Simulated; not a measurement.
Mo3N4: elastic-constant calculation (part 1 of 2)

Mo3N4 (7 atoms in the cell), computed with DFT PBE, scalar-relativistic, plane waves, PAW, no spin polarisation.

It belongs to a series of runs on one base structure; here: elastic constants, atoms relaxed.

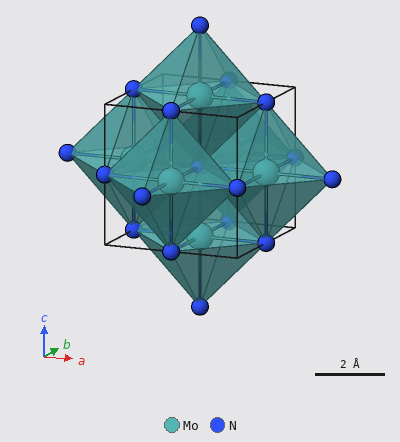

Fig. 1: The structure as given in the input (polyhedral view of the cell of the calculation, seen slightly off an axis; polyhedra are completed across the faces of the cell).

**Input**
```yaml
crystal:
  lattice:
    - [4.203678053, 0.0, 0.0]
    - [0.0, 4.203678053, 0.0]
    - [0.0, 0.0, 4.203678053]
  atoms:
    - { symbol: Mo, position: [0.5, 0.5, 0.0] }
    - { symbol: Mo, position: [0.0, 0.5, 0.5] }
    - { symbol: Mo, position: [0.5, 0.0, 0.5] }
    - { symbol: "N", position: [0.5, 0.5, 0.5] }
    - { symbol: "N", position: [0.5, 0.0, 0.0] }
    - { symbol: "N", position: [0.0, 0.5, 0.0] }
    - { symbol: "N", position: [0.0, 0.0, 0.5] }
basis:
  ecutwfc: 420
kpoints:
  mp_grid: { grid: [8, 8, 8] }
hamiltonian:
  xc: pbe
scf:
  occupations: { method: fermi_dirac, width: 0.15 }
output:
  forces: true
  stress: true
  eigenvalues: true
elastic:
  mode: relaxed_ion
  amplitude: 0.005
  stencil: two_point
```

Run as:
```bash
dft run input.yaml --threads 2 --pin off --max-ram 7168MiB --backend cpu --events-out ev --progress --plain --runs-dir out
```

**Output**
```
band count auto-derived: 41 (N_el = 62.0; filled up to band 31; 38 by the electrons, moments and atoms)
Engine: dft, x86_64-unknown-linux-gnu
Pseudopotentials: kind: paw
Pseudopotential: Mo, paw, valence charge 14, recommended cutoff 420 eV (normal), Mo.paw
Pseudopotential: N, paw, valence charge 5, recommended cutoff 420 eV (normal), N.paw
Functional definition: PBE
  parameter kappa = 0.804
  parameter beta = 0.06672455060314922
  exchange = pbe_x(kappa = kappa, mu = beta*pi^2/3)
  correlation = pbe_c(beta = beta)
Crystal: 7 atoms, lattice volume = 74.283 Å³
Basis set: ecut = 420 eV, 1419 PW (Γ), exchange–correlation on 60×60×60 points (8 copies of the dense FFT grid, shifted against one another)
Bands: 41, of which v1, the nominal top of the filled ones, is band 31 counted from 1 (30 counted from 0)
Symmetry: 48 space group operations
Space group: Pm-3m (ITA 221), of the structure as read, at distance tolerance 4.2e-5 Å
k-points: 35 of 512
Non-local potential: Mo, projectors of the file, l = 0: 3, l = 1: 2, l = 2: 2, l = 3: 1
Non-local potential: N, projectors of the file, l = 0: 2, l = 1: 2, l = 2: 1
PAW form: soft (Blöchl's): semilocal exchange-correlation on the pseudo side does not see the compensation charge
PAW one-centre angular grid: Mo, 590 points (default); XC on 64 Gauss nodes
PAW one-centre angular grid: N, 110 points (default); XC on 64 Gauss nodes
Initial density: superposition of atomic densities (neutral atoms: chi_scale 0, normalization atom), corrected by the library's trained network
Initial wavefunctions: pseudopotential atomic-orbital guess
Functional: x = pbe(κ = 0.804, μ = 0.2195149727645171), c = pbe(β = 0.06672455060314922)
SCF iter   1: F=—  HF=-16405.178283 eV  |F-HF|=—  |Δ(HF+E_count)|=         —  Δρ=5.31e-3  dr2=1.61e-2  ethr=1.77e-3  ⟨swp⟩=6.3  Hψ=5707  notcnv=0
preconditioner: auto → LDOS  [metal: Δε(μ)=0.056 eV  Ē_g=9.150 eV  σ=0.150 eV  W_gap=0.09  n_scr=26 (ndim 8)  ℏωp=26.6 eV  f_vac=0.018  D(μ)=3.90/eV (n_scr^D=32)  β→1.0]
SCF iter   2: F=—  HF=-16405.178766 eV  |F-HF|=—  |Δ(HF+E_count)|=   4.83e-4  Δρ=2.38e-3  dr2=2.99e-3  ethr=2.60e-5  ⟨swp⟩=2.1  Hψ=2649  notcnv=0
SCF iter   3: F=—  HF=-16405.178016 eV  |F-HF|=—  |Δ(HF+E_count)|=   7.50e-4  Δρ=5.38e-4  dr2=1.61e-4  ethr=4.83e-6  ⟨swp⟩=2.2  Hψ=2234  notcnv=0
SCF iter   4: F=—  HF=-16405.177995 eV  |F-HF|=—  |Δ(HF+E_count)|=   2.10e-5  Δρ=8.22e-5  dr2=2.84e-6  ethr=2.60e-7  ⟨swp⟩=2.0  Hψ=2009  notcnv=0
SCF iter   5: F=—  HF=-16405.178728 eV  |F-HF|=—  |Δ(HF+E_count)|=   7.33e-4  Δρ=1.93e-5  dr2=2.00e-7  ethr=4.58e-9  ⟨swp⟩=2.2  Hψ=2642  notcnv=0
SCF iter   6: F=—  HF=-16405.178729 eV  |F-HF|=—  |Δ(HF+E_count)|=   4.73e-8  Δρ=2.43e-6  dr2=1.84e-9  ethr=3.22e-10  ⟨swp⟩=2.0  Hψ=2138  notcnv=0
SCF iter   7: F=—  HF=-16405.178729 eV  |F-HF|=—  |Δ(HF+E_count)|=   1.35e-9  Δρ=3.70e-7  dr2=5.00e-11  ethr=2.97e-12  ⟨swp⟩=2.1  Hψ=2586  notcnv=0
SCF iter   8: F=—  HF=-16405.178729 eV  |F-HF|=—  |Δ(HF+E_count)|=  6.18e-11  Δρ=5.51e-8  dr2=1.01e-12  ethr=8.07e-14 (applied; sched 1.00e-12)  ⟨swp⟩=2.4  Hψ=2270  notcnv=0
SCF iter   9: F=-16405.178729 eV  HF=-16405.178729 eV  |F-HF|=3.64e-12  |Δ(HF+E_count)|=  3.64e-12  Δρ=8.14e-9  dr2=3.04e-14  ethr=1.00e-12  ⟨swp⟩=5.5  Hψ=5643  notcnv=0
SCF 1 converged in 9 iterations: F = -16405.178729 eV  dr2 = 3.04e-14
  greatest PAW one-centre occupation: 0.998 electrons in one spin orbital (limit 2), on the Mo atom at site 2 (counted from 0), in its partial waves of l = 0
Crystal: 7 atoms, lattice volume = 73.911 Å³
Basis set: ecut = 420 eV, 1401 PW (Γ), exchange–correlation on 60×60×60 points (8 copies of the dense FFT grid, shifted against one another)
Symmetry: 16 space group operations
k-points: 75 of 512
Initial density: handed on by an earlier stage of this run
Initial wavefunctions: those handed on with the density
iter 1 solved again at ethr=4.75e-6 eV; its pass at ethr=3.10e-3 eV (dr2=2.95e-3 eV) is discarded
SCF iter   1: F=—  HF=-16405.174670 eV  |F-HF|=—  |Δ(HF+E_count)|=         —  Δρ=1.97e-3  dr2=2.72e-3  ethr=4.75e-6  ⟨swp⟩=2.0  Hψ=14216  notcnv=0
preconditioner: auto → LDOS  [metal: Δε(μ)=0.005 eV  Ē_g=9.190 eV  σ=0.150 eV  W_gap=0.01  n_scr=26 (ndim 8)  ℏωp=26.6 eV  f_vac=0.020  D(μ)=3.89/eV (n_scr^D=32)  β→1.0]
SCF iter   2: F=—  HF=-16405.174284 eV  |F-HF|=—  |Δ(HF+E_count)|=   3.86e-4  Δρ=1.08e-3  dr2=7.96e-4  ethr=4.39e-6  ⟨swp⟩=2.0  Hψ=4466  notcnv=0
SCF iter   3: F=—  HF=-16405.174136 eV  |F-HF|=—  |Δ(HF+E_count)|=   1.48e-4  Δρ=1.55e-4  dr2=1.92e-5  ethr=1.28e-6  ⟨swp⟩=2.0  Hψ=4308  notcnv=0
SCF iter   4: F=—  HF=-16405.174857 eV  |F-HF|=—  |Δ(HF+E_count)|=   7.21e-4  Δρ=3.17e-5  dr2=6.99e-7  ethr=3.10e-8  ⟨swp⟩=2.0  Hψ=4422  notcnv=0
SCF iter   5: F=—  HF=-16405.174857 eV  |F-HF|=—  |Δ(HF+E_count)|=   1.63e-7  Δρ=4.79e-6  dr2=9.51e-9  ethr=1.13e-9  ⟨swp⟩=2.0  Hψ=4713  notcnv=0
SCF iter   6: F=—  HF=-16405.174857 eV  |F-HF|=—  |Δ(HF+E_count)|=   3.09e-9  Δρ=7.30e-7  dr2=1.70e-10  ethr=1.53e-11  ⟨swp⟩=2.1  Hψ=5331  notcnv=0
SCF iter   7: F=—  HF=-16405.174857 eV  |F-HF|=—  |Δ(HF+E_count)|=  6.18e-11  Δρ=1.27e-7  dr2=5.42e-12  ethr=2.73e-13 (applied; sched 1.00e-12)  ⟨swp⟩=2.3  Hψ=5113  notcnv=0
SCF iter   8: F=—  HF=-16405.174857 eV  |F-HF|=—  |Δ(HF+E_count)|=  3.64e-12  Δρ=2.44e-8  dr2=3.37e-13  ethr=8.73e-15 (applied; sched 1.00e-12)  ⟨swp⟩=2.7  Hψ=6012  notcnv=0
SCF iter   9: F=-16405.174857 eV  HF=-16405.174857 eV  |F-HF|=3.64e-12  |Δ(HF+E_count)|=    0.00e0  Δρ=6.39e-9  dr2=2.19e-14  ethr=1.00e-12  ⟨swp⟩=4.5  Hψ=9714  notcnv=0
SCF 2 converged in 9 iterations: F = -16405.174857 eV  dr2 = 2.19e-14
  greatest PAW one-centre occupation: 0.998 electrons in one spin orbital (limit 2), on the Mo atom at site 1 (counted from 0), in its partial waves of l = 0
Crystal: 7 atoms, lattice volume = 74.654 Å³
iter 1 solved again at ethr=1.75e-9 eV; its pass at ethr=3.10e-3 eV (dr2=1.09e-6 eV) is discarded
SCF iter   1: F=—  HF=-16405.174292 eV  |F-HF|=—  |Δ(HF+E_count)|=         —  Δρ=8.21e-5  dr2=1.10e-6  ethr=1.75e-9  ⟨swp⟩=3.0  Hψ=15472  notcnv=0
preconditioner: auto → LDOS  [metal: Δε(μ)=0.001 eV  Ē_g=9.101 eV  σ=0.150 eV  W_gap=0.00  n_scr=26 (ndim 8)  ℏωp=26.5 eV  f_vac=0.022  D(μ)=3.94/eV (n_scr^D=32)  β→1.0]
SCF iter   2: F=—  HF=-16405.175054 eV  |F-HF|=—  |Δ(HF+E_count)|=   7.62e-4  Δρ=2.45e-5  dr2=3.49e-7  ethr=1.75e-9  ⟨swp⟩=2.0  Hψ=5534  notcnv=0
SCF iter   3: F=—  HF=-16405.175054 eV  |F-HF|=—  |Δ(HF+E_count)|=   9.72e-8  Δρ=6.55e-6  dr2=1.69e-8  ethr=5.62e-10  ⟨swp⟩=2.1  Hψ=4197  notcnv=0
SCF iter   4: F=—  HF=-16405.175054 eV  |F-HF|=—  |Δ(HF+E_count)|=   4.63e-8  Δρ=2.06e-6  dr2=2.91e-9  ethr=2.73e-11  ⟨swp⟩=2.0  Hψ=4532  notcnv=0
SCF iter   5: F=—  HF=-16405.175054 eV  |F-HF|=—  |Δ(HF+E_count)|=  4.58e-10  Δρ=2.86e-7  dr2=4.44e-11  ethr=4.70e-12  ⟨swp⟩=2.0  Hψ=4104  notcnv=0
SCF iter   6: F=—  HF=-16405.175054 eV  |F-HF|=—  |Δ(HF+E_count)|=  3.64e-12  Δρ=7.24e-8  dr2=2.38e-12  ethr=7.16e-14 (applied; sched 1.00e-12)  ⟨swp⟩=2.0  Hψ=4608  notcnv=0
SCF iter   7: F=—  HF=-16405.175054 eV  |F-HF|=—  |Δ(HF+E_count)|=    0.00e0  Δρ=1.76e-8  dr2=1.62e-13  ethr=3.84e-15 (applied; sched 1.00e-12)  ⟨swp⟩=2.1  Hψ=4578  notcnv=0
SCF iter   8: F=-16405.175054 eV  HF=-16405.175054 eV  |F-HF|=0.00e0  |Δ(HF+E_count)|=    0.00e0  Δρ=2.63e-9  dr2=2.60e-15  ethr=1.00e-12  ⟨swp⟩=4.1  Hψ=9510  notcnv=0
SCF 3 converged in 8 iterations: F = -16405.175054 eV  dr2 = 2.60e-15
Crystal: 7 atoms, lattice volume = 74.282 Å³
Symmetry: 8 space group operations
k-points: 105 of 512
iter 1 solved again at ethr=9.83e-8 eV; its pass at ethr=3.10e-3 eV (dr2=6.10e-5 eV) is discarded
SCF iter   1: F=—  HF=-16405.177526 eV  |F-HF|=—  |Δ(HF+E_count)|=         —  Δρ=2.94e-4  dr2=3.89e-5  ethr=9.83e-8  ⟨swp⟩=3.7  Hψ=24245  notcnv=0
preconditioner: auto → LDOS  [metal: Δε(μ)=0.006 eV  Ē_g=9.142 eV  σ=0.150 eV  W_gap=0.01  n_scr=26 (ndim 8)  ℏωp=26.6 eV  f_vac=0.021  D(μ)=3.91/eV (n_scr^D=32)  β→1.0]
SCF iter   2: F=—  HF=-16405.178259 eV  |F-HF|=—  |Δ(HF+E_count)|=   7.33e-4  Δρ=1.16e-4  dr2=7.64e-6  ethr=6.28e-8  ⟨swp⟩=2.0  Hψ=7271  notcnv=0
SCF iter   3: F=—  HF=-16405.178258 eV  |F-HF|=—  |Δ(HF+E_count)|=   1.38e-6  Δρ=2.38e-5  dr2=2.93e-7  ethr=1.23e-8  ⟨swp⟩=2.0  Hψ=7210  notcnv=0
SCF iter   4: F=—  HF=-16405.178258 eV  |F-HF|=—  |Δ(HF+E_count)|=   1.69e-7  Δρ=2.80e-6  dr2=3.95e-9  ethr=4.73e-10  ⟨swp⟩=2.9  Hψ=8657  notcnv=0
SCF iter   5: F=—  HF=-16405.178258 eV  |F-HF|=—  |Δ(HF+E_count)|=   1.53e-9  Δρ=5.64e-7  dr2=1.37e-10  ethr=6.37e-12  ⟨swp⟩=2.0  Hψ=6550  notcnv=0
SCF iter   6: F=—  HF=-16405.178258 eV  |F-HF|=—  |Δ(HF+E_count)|=  3.64e-11  Δρ=1.22e-7  dr2=7.41e-12  ethr=2.20e-13 (applied; sched 1.00e-12)  ⟨swp⟩=2.4  Hψ=8150  notcnv=0
SCF iter   7: F=—  HF=-16405.178258 eV  |F-HF|=—  |Δ(HF+E_count)|=    0.00e0  Δρ=2.69e-8  dr2=4.30e-13  ethr=1.19e-14 (applied; sched 1.00e-12)  ⟨swp⟩=2.1  Hψ=6296  notcnv=0
SCF iter   8: F=-16405.178258 eV  HF=-16405.178258 eV  |F-HF|=3.64e-12  |Δ(HF+E_count)|=    0.00e0  Δρ=3.86e-9  dr2=4.70e-15  ethr=1.00e-12  ⟨swp⟩=4.7  Hψ=13794  notcnv=0
SCF 4 converged in 8 iterations: F = -16405.178258 eV  dr2 = 4.70e-15
iter 1 solved again at ethr=5.88e-9 eV; its pass at ethr=3.10e-3 eV (dr2=3.65e-6 eV) is discarded
SCF iter   1: F=—  HF=-16405.177524 eV  |F-HF|=—  |Δ(HF+E_count)|=         —  Δρ=6.42e-5  dr2=3.55e-6  ethr=5.88e-9  ⟨swp⟩=2.2  Hψ=18883  notcnv=0
SCF iter   2: F=—  HF=-16405.178258 eV  |F-HF|=—  |Δ(HF+E_count)|=   7.35e-4  Δρ=2.74e-5  dr2=4.94e-7  ethr=5.73e-9  ⟨swp⟩=2.0  Hψ=7390  notcnv=0
SCF iter   3: F=—  HF=-16405.178258 eV  |F-HF|=—  |Δ(HF+E_count)|=   8.58e-8  Δρ=6.15e-6  dr2=1.85e-8  ethr=7.97e-10  ⟨swp⟩=2.3  Hψ=6421  notcnv=0
SCF iter   4: F=—  HF=-16405.178258 eV  |F-HF|=—  |Δ(HF+E_count)|=   3.47e-9  Δρ=1.48e-6  dr2=1.34e-9  ethr=2.98e-11  ⟨swp⟩=2.0  Hψ=6174  notcnv=0
SCF iter   5: F=—  HF=-16405.178258 eV  |F-HF|=—  |Δ(HF+E_count)|=  1.16e-10  Δρ=2.63e-7  dr2=2.73e-11  ethr=2.15e-12  ⟨swp⟩=2.0  Hψ=6294  notcnv=0
SCF iter   6: F=—  HF=-16405.178258 eV  |F-HF|=—  |Δ(HF+E_count)|=  3.64e-12  Δρ=4.92e-8  dr2=7.60e-13  ethr=4.40e-14 (applied; sched 1.00e-12)  ⟨swp⟩=2.1  Hψ=6922  notcnv=0
SCF iter   7: F=-16405.178258 eV  HF=-16405.178258 eV  |F-HF|=3.64e-12  |Δ(HF+E_count)|=  3.64e-12  Δρ=8.48e-9  dr2=3.94e-14  ethr=1.00e-12  ⟨swp⟩=5.0  Hψ=15647  notcnv=0
SCF 5 converged in 7 iterations: F = -16405.178258 eV  dr2 = 3.94e-14
SCF converged after 9 iterations
Free energy (F): -16405.178729 eV
Harris-Foulkes:  -16405.178729 eV  (|F-HF|=3.64e-12)
Internal energy: -16404.893943 eV  (E = F + TS)
E sigma→0 (E₀):  -16405.036336 eV
Entropy (-TS):   -0.284785 eV (-40.684 meV/atom)
Fermi energy:    17.383758 eV
```

Run time: the PBE elastic-constant run behind this (7 atoms in its input) took 10 s of wall time on 2 threads of AMD EPYC 9R45 (Zen 5), with a peak memory of 0.61 GiB. The host was shared with other jobs. The program was a development build.
